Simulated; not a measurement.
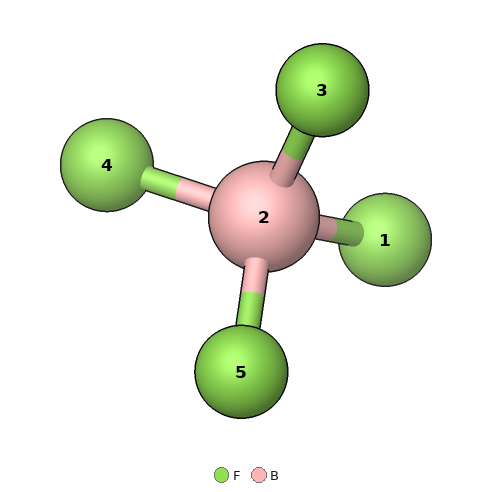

Numbered structure. State: charge −1, singlet. The geometry was computed by an optimisation with PBE0-D4/def2-TZVPD. No frequency run is at hand to confirm it as a minimum.

List the bonds and their lengths.

| bond | length (Å) |
| --- | --- |
| F1–B2 | 1.406 |
| B2–F3 | 1.406 |
| B2–F4 | 1.406 |
| B2–F5 | 1.406 |

Cost: the PBE0-D4/def2-TZVPD run behind this (5 atoms in its input) took 21 s on 2 threads of Arm Neoverse V2. The host was shared, and the program was a development build.
